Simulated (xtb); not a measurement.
**Geometry relaxation, with input and output: Ge₂PH₆ (charge −1) (part 2 of 2)**

Continued. System: Ge₂PH₆, charge −1. Method: GFN2-xTB (xtb 6.7.1).  The settings are looser than a standard set-up, so the numbers are not reference values.

Geometry of the input (Å):
```
Ge -0.7353  0.8152  -1.1279
P  1.3527  0.8409  -0.3774
Ge 0.9124  -0.7489  1.1244
H  -1.3669  -0.2762  -1.8585
H  -0.8690  2.0002  -2.2100
H  -1.9324  1.2475  -0.2285
H  0.4542  -2.1531  0.5424
H  2.1050  -1.2158  1.8665
H  -0.1007  -0.5597  2.2317
```

What the program printed, continued:
```
------------------------------------------------------------------------
 total energy gain   :        -0.0050483 Eh       -3.1678 kcal/mol
 total RMSD          :         0.0959584 a0        0.0508 Å
 total power (kW/mol):        -2.6508453 (step) -108.8449 (real)
------------------------------------------------------------------------

 ANCopt (total)                0 d,  0 h,  0 min,  0.122 sec
 optimizer setup                ...        0 min,  0.000 sec (  0.132%)
 model hessian                  ...        0 min,  0.001 sec (  0.576%)
 ANC generation                 ...        0 min,  0.000 sec (  0.224%)
 coordinate transformation      ...        0 min,  0.000 sec (  0.057%)
 single point calculation       ...        0 min,  0.116 sec ( 95.404%)
 optimization log               ...        0 min,  0.000 sec (  0.389%)
 hessian update                 ...        0 min,  0.000 sec (  0.048%)
 rational function              ...        0 min,  0.001 sec (  0.523%)

================
 final structure:
================
9
 xtb: 6.7.1
Ge          -0.73969662839379        0.90913852768300       -1.14220085333854
P            1.36395914326304        0.85406805384707       -0.36449500372303
Ge           0.89904004249359       -0.79360611304392        1.08321652548439
H           -1.33803343750674       -0.31158308825038       -1.85544949566245
H           -0.89606690472220        1.98047833023419       -2.23297589297823
H           -1.91486748244958        1.25535934795857       -0.20864770704405
H            0.42506086958687       -2.17036590300416        0.58091249871554
H            2.13869104659382       -1.19735327878722        1.88702525668605
H           -0.11801664886499       -0.57594587663715        2.21542467186032

 Bond Distances (Angstroems)
 ---------------------------
Ge1-P2=2.2435        Ge1-H4=1.5352        Ge1-H5=1.5369        Ge1-H6=1.5403        P2-Ge1=2.2435        P2-Ge3=2.2421
Ge3-P2=2.2421        Ge3-H7=1.5403        Ge3-H8=1.5316        Ge3-H9=1.5374        H4-Ge1=1.5352        H5-Ge1=1.5369
H6-Ge1=1.5403        H7-Ge3=1.5403        H8-Ge3=1.5316        H9-Ge3=1.5374
 Ge H  Rav=1.5369 sigma=0.0030  Rmin=1.5316  Rmax=1.5403     6
 Ge P  Rav=2.2428 sigma=0.0007  Rmin=2.2421  Rmax=2.2435     2

 selected bond angles (degree)
 --------------------
H4-Ge1-P2=120.46               H5-Ge1-P2=111.01               H5-Ge1-H4=100.66               H6-Ge1-P2=120.72
H6-Ge1-H4= 99.38               H6-Ge1-H5=101.29               Ge3-P2-Ge1= 92.72              H7-Ge3-P2=120.67
H8-Ge3-P2=111.39               H8-Ge3-H7=100.64               H9-Ge3-P2=120.57               H9-Ge3-H7= 99.39
H9-Ge3-H8=100.73

 selected dihedral angles (degree)
 ---------------------------------
Ge3-P2-Ge1-H4=296.88          Ge3-P2-Ge1-H5=179.77          Ge3-P2-Ge1-H6= 61.59          H7-Ge3-P2-Ge1= 61.96
H8-Ge3-P2-Ge1=179.53          H9-Ge3-P2-Ge1=297.16
           -------------------------------------------------
          |                Final Singlepoint                |
           -------------------------------------------------

          ...................................................
          :                      SETUP                      :
          :.................................................:
          :  # basis functions                  36          :
          :  # atomic orbitals                  33          :
          :  # shells                           15          :
          :  # electrons                        20          :
          :  max. iterations                   250          :
          :  Hamiltonian                  GFN2-xTB          :
          :  restarted?                      false          :
          :  GBSA solvation                  false          :
          :  PC potential                    false          :
          :  electronic temp.          300.0000000     K    :
          :  accuracy                    1.0000000          :
          :  -> integral cutoff          0.2500000E+02      :
          :  -> integral neglect         0.1000000E-07      :
          :  -> SCF convergence          0.1000000E-05 Eh   :
          :  -> wf. convergence          0.1000000E-03 e    :
          :  Broyden damping             0.4000000          :
          :  net charge                         -1          :
          :  unpaired electrons                  0          :
          ...................................................

 iter      E             dE          RMSdq      gap      omega  full diag
   1     -9.6899757 -0.968998E+01  0.201E-05    3.72       0.0  T
   2     -9.6899757  0.515143E-13  0.150E-05    3.72    2218.7  T
   3     -9.6899757 -0.420997E-12  0.975E-06    3.72    3418.5  T

   *** convergence criteria satisfied after 3 iterations ***

         #    Occupation            Energy/Eh            Energy/eV
      -------------------------------------------------------------
         1        2.0000           -0.4602512             -12.5241
       ...           ...                  ...                  ...
         4        2.0000           -0.2809298              -7.6445
         5        2.0000           -0.2796834              -7.6106
         6        2.0000           -0.2783707              -7.5749
         7        2.0000           -0.2749800              -7.4826
         8        2.0000           -0.2336999              -6.3593
         9        2.0000           -0.2188421              -5.9550
        10        2.0000           -0.1619126              -4.4059 (HOMO)
        11                         -0.0252684              -0.6876 (LUMO)
        12                          0.0102795               0.2797
        13                          0.0224527               0.6110
        14                          0.0232729               0.6333
        15                          0.0546912               1.4882
       ...                                ...                  ...
        33                          1.6758870              45.6032
      -------------------------------------------------------------
                  HL-Gap            0.1366442 Eh            3.7183 eV
             Fermi-level           -0.0935905 Eh           -2.5467 eV

 SCC (total)                   0 d,  0 h,  0 min,  0.016 sec
 SCC setup                      ...        0 min,  0.000 sec (  0.794%)
 Dispersion                     ...        0 min,  0.000 sec (  0.276%)
 classical contributions        ...        0 min,  0.000 sec (  0.110%)
 integral evaluation            ...        0 min,  0.002 sec ( 14.413%)
 iterations                     ...        0 min,  0.003 sec ( 16.442%)
 molecular gradient             ...        0 min,  0.010 sec ( 66.521%)
 printout                       ...        0 min,  0.000 sec (  1.267%)

         :::::::::::::::::::::::::::::::::::::::::::::::::::::
         ::                     SUMMARY                     ::
         :::::::::::::::::::::::::::::::::::::::::::::::::::::
         :: total energy              -9.648942904393 Eh    ::
         :: gradient norm              0.003530792557 Eh/a0 ::
         :: HOMO-LUMO gap              3.718278219131 eV    ::
         ::.................................................::
         :: SCC energy                -9.689971618097 Eh    ::
         :: -> isotropic ES            0.087566146117 Eh    ::
         :: -> anisotropic ES          0.001296766000 Eh    ::
         :: -> anisotropic XC          0.003647956131 Eh    ::
         :: -> dispersion             -0.008117346444 Eh    ::
         :: repulsion energy           0.041028713704 Eh    ::
         :: add. restraining           0.000000000000 Eh    ::
         :: total charge              -1.000000000000 e     ::
         :::::::::::::::::::::::::::::::::::::::::::::::::::::

           -------------------------------------------------
          |                Property Printout                |
           -------------------------------------------------

    * Orbital Energies and Occupations

         #    Occupation            Energy/Eh            Energy/eV
      -------------------------------------------------------------
         1        2.0000           -0.4602512             -12.5241
         2        2.0000           -0.4426353             -12.0447
         3        2.0000           -0.4120134             -11.2115
         4        2.0000           -0.2809298              -7.6445
         5        2.0000           -0.2796834              -7.6106
         6        2.0000           -0.2783707              -7.5749
         7        2.0000           -0.2749800              -7.4826
         8        2.0000           -0.2336999              -6.3593
         9        2.0000           -0.2188421              -5.9550
        10        2.0000           -0.1619126              -4.4059 (HOMO)
        11                         -0.0252684              -0.6876 (LUMO)
        12                          0.0102795               0.2797
        13                          0.0224527               0.6110
        14                          0.0232729               0.6333
        15                          0.0546912               1.4882
        16                          0.1164614               3.1691
        17                          0.1502408               4.0883
        18                          0.1675549               4.5594
        19                          0.1757259               4.7817
        20                          0.1909681               5.1965
        21                          0.1972622               5.3678
       ...                                ...                  ...
        33                          1.6758870              45.6032
      -------------------------------------------------------------
                  HL-Gap            0.1366442 Eh            3.7183 eV
             Fermi-level           -0.0935905 Eh           -2.5467 eV

     #   Z          covCN         q      C6AA      α(0)
     1  32 Ge       3.837     0.174   168.062    23.265
     2  15 P        1.896    -0.561   210.473    27.407
     3  32 Ge       3.838     0.174   168.068    23.266
     4   1 H        0.929    -0.126     6.553     4.003
     5   1 H        0.928    -0.141     7.235     4.206
     6   1 H        0.927    -0.126     6.583     4.012
     7   1 H        0.927    -0.128     6.635     4.028
     8   1 H        0.930    -0.140     7.184     4.191
     9   1 H        0.928    -0.126     6.585     4.013

 Mol. C6AA /au·bohr⁶  :       3131.067948
 Mol. C8AA /au·bohr⁸  :     168655.298440
 Mol. α(0) /au        :         98.391652

Wiberg/Mayer (AO) data.
largest (>0.10) Wiberg bond orders for each atom

 ---------------------------------------------------------------------------
     #   Z sym  total        # sym  WBO       # sym  WBO       # sym  WBO
 ---------------------------------------------------------------------------
     1  32 Ge   3.628 --     2 P    1.102     5 H    0.845     4 H    0.840
                             6 H    0.839
     2  15 P    2.613 --     3 Ge   1.103     1 Ge   1.102
     3  32 Ge   3.630 --     2 P    1.103     8 H    0.846     9 H    0.840
                             7 H    0.839
     4   1 H    0.984 --     1 Ge   0.840
     5   1 H    0.977 --     1 Ge   0.845
     6   1 H    0.984 --     1 Ge   0.839
     7   1 H    0.984 --     3 Ge   0.839
     8   1 H    0.977 --     3 Ge   0.846
     9   1 H    0.984 --     3 Ge   0.840
 ---------------------------------------------------------------------------

Topologies differ in total number of bonds
Writing topology from bond orders to xtbtopo.mol

molecular dipole:
                 x           y           z       tot (Debye)
 q only:       -1.020      -0.643       0.283
   full:       -1.310      -0.820       0.360       4.035
molecular quadrupole (traceless):
                xx          xy          yy          xz          yz          zz
 q only:       -1.498       0.396       1.237      -3.278       5.710       0.260
  q+dip:       -1.948       0.801       1.719      -4.777       8.036       0.229
   full:       -2.525      -0.635       1.532      -3.184       6.617       0.993

           -------------------------------------------------
          |                Geometry Summary                 |
           -------------------------------------------------

      molecular mass/u    :      182.2765068
   center of mass at/Å    :        0.2858455       0.1855260      -0.0833037
  moments of inertia/u·Å² :        0.7326871E+02   0.4190590E+03   0.4812323E+03
rotational constants/cm⁻¹ :        0.2300795E+00   0.4022735E-01   0.3503013E-01

 * 8 selected distances

     #   Z          #   Z                                           value/Å
     1  32 Ge       2  15 P                                       2.2434856 (max)
     2  15 P        3  32 Ge                                      2.2420637
     1  32 Ge       4   1 H                                       1.5352173
     1  32 Ge       5   1 H                                       1.5368836
     1  32 Ge       6   1 H                                       1.5402653
     3  32 Ge       7   1 H                                       1.5402706
     3  32 Ge       8   1 H                                       1.5316185 (min)
     3  32 Ge       9   1 H                                       1.5374251

 * 2 distinct bonds (by element types)

   Z      Z             #   av. dist./Å        max./Å        min./Å
   1 H   32 Ge          6     1.5369468     1.5402706     1.5316185
  15 P   32 Ge          2     2.2427746     2.2434856     2.2420637

optimized geometry written to: xtbopt.xyz

           -------------------------------------------------
          | TOTAL ENERGY               -9.648942904393 Eh   |
          | GRADIENT NORM               0.003530792557 Eh/α |
          | HOMO-LUMO GAP               3.718278219131 eV   |
           -------------------------------------------------

------------------------------------------------------------------------
------------------------------------------------------------------------
 total:
 *  cpu-time:     0 d,  0 h,  0 min,  0.128 sec
 * ratio c/w:     0.613 speedup
 SCF:
 *  cpu-time:     0 d,  0 h,  0 min,  0.017 sec
 * ratio c/w:     0.792 speedup
 ANC optimizer:
 *  cpu-time:     0 d,  0 h,  0 min,  0.086 sec
 * ratio c/w:     0.621 speedup
```

File xtbopt.xyz:
```
9
 energy: -9.648942904393 gnorm: 0.003530792557 xtb: 6.7.1
Ge          -0.73969662839379        0.90913852768300       -1.14220085333854
P            1.36395914326304        0.85406805384707       -0.36449500372303
Ge           0.89904004249359       -0.79360611304392        1.08321652548439
H           -1.33803343750674       -0.31158308825038       -1.85544949566245
H           -0.89606690472220        1.98047833023419       -2.23297589297823
H           -1.91486748244958        1.25535934795857       -0.20864770704405
H            0.42506086958687       -2.17036590300416        0.58091249871554
H            2.13869104659382       -1.19735327878722        1.88702525668605
H           -0.11801664886499       -0.57594587663715        2.21542467186032
```

Standard error:
```
normal termination of xtb
```

Trajectory as extended XYZ (Å, eV, eV/Å), 5 frames, from step=0 to step=4:
```
9
Properties=species:S:1:pos:R:3 step=0 energy=-262.42374
Ge   -0.7353    0.8152   -1.1279
P     1.3527    0.8409   -0.3774
Ge    0.9124   -0.7489    1.1244
H    -1.3669   -0.2762   -1.8585
H    -0.8690    2.0002   -2.2100
H    -1.9324    1.2475   -0.2285
H     0.4542   -2.1531    0.5424
H     2.1050   -1.2158    1.8665
H    -0.1007   -0.5597    2.2317
9
Properties=species:S:1:pos:R:3 step=1 energy=-262.53203
Ge   -0.7572    0.9184   -1.1666
P     1.3493    0.8387   -0.3548
Ge    0.9283   -0.8059    1.1067
H    -1.3425   -0.2918   -1.8542
H    -0.8913    2.0098   -2.2672
H    -1.9301    1.2335   -0.1982
H     0.4134   -2.1751    0.5744
H     2.1476   -1.2002    1.9068
H    -0.0975   -0.5772    2.2159
9
Properties=species:S:1:pos:R:3 step=2 energy=-262.53625
Ge   -0.7186    0.9110   -1.1117
P     1.3991    0.8727   -0.3657
Ge    0.8697   -0.7977    1.0353
H    -1.3175   -0.3073   -1.8526
H    -0.9112    1.9540   -2.2044
H    -1.9201    1.2666   -0.2218
H     0.4095   -2.1947    0.6069
H     2.1170   -1.1678    1.8675
H    -0.1079   -0.5867    2.2094
9
Properties=species:S:1:pos:R:3 step=3 energy=-262.56005
Ge   -0.7298    0.9154   -1.1458
P     1.3580    0.8486   -0.3634
Ge    0.8997   -0.7956    1.0817
H    -1.3265   -0.3156   -1.8534
H    -0.9195    1.9846   -2.2234
H    -1.9103    1.2682   -0.2237
H     0.4278   -2.1734    0.5927
H     2.1404   -1.2048    1.8853
H    -0.1198   -0.5772    2.2128
9
Properties=species:S:1:pos:R:3 step=4 energy=-262.56111
Ge   -0.7397    0.9091   -1.1422
P     1.3640    0.8541   -0.3645
Ge    0.8990   -0.7936    1.0832
H    -1.3380   -0.3116   -1.8555
H    -0.8961    1.9805   -2.2330
H    -1.9149    1.2554   -0.2087
H     0.4251   -2.1704    0.5809
H     2.1387   -1.1973    1.8870
H    -0.1180   -0.5759    2.2154
```

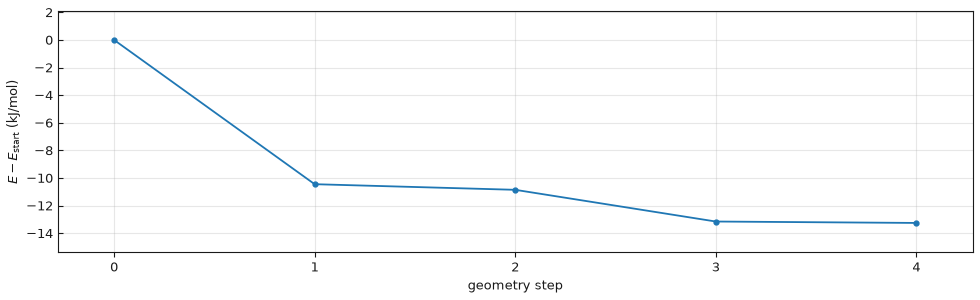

Fig. 1: Progress of the relaxation, step by step (steps are counted from 0).

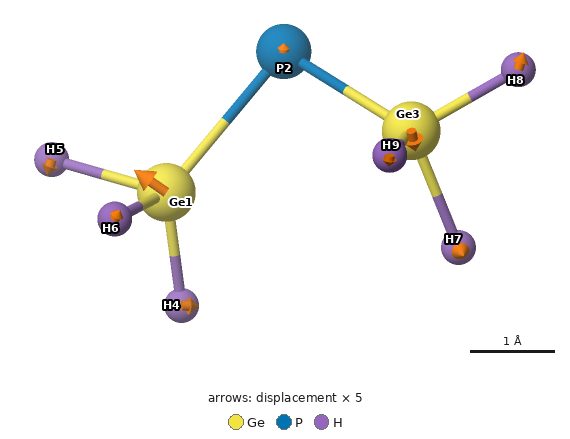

Fig. 2: The starting structure with the displacements as orange arrows, magnified 5 times (ball-and-stick view, seen at a tilt). The two geometries are laid on each other by the best rigid fit. After 4 geometry steps the energy has fallen by 13.3 kJ/mol. The largest move after the best rigid fit is that of Ge1, 0.095 Å. Largest moves by element: Ge 0.095 Å, H 0.049 Å, P 0.022 Å. Among the contacts that change: Ge1–H4 1.457 → 1.535 Å, Ge1–H5 1.610 → 1.537 Å, Ge3–H8 1.480 → 1.532 Å, Ge3–H7 1.588 → 1.540 Å. Among the angles that change: P2–Ge1–H4 125.9° → 120.5°, P2–Ge3–H7 116.1° → 120.7°, H5–Ge1–H6 96.9° → 101.3°. (Atoms are counted from 1 in the order of the input.)

Key numbers:

| quantity | value |
| --- | --- |
| outcome | converged |
| electrons treated | 20 |
| total energy | −9.648943 hartree |
| dispersion energy | −0.008117 hartree |
| basis functions | 36 |
| HOMO | −4.41 eV |
| LUMO | −0.69 eV |
| peak memory | 0.07 GiB |

Notes:

Settings noted for this run: method = gfn2-xtb; task = optimise; opt_level = crude; x = {}; partner = base. These settings are looser than, or depart from, a standard set-up, so the numbers are not reference values for this system.
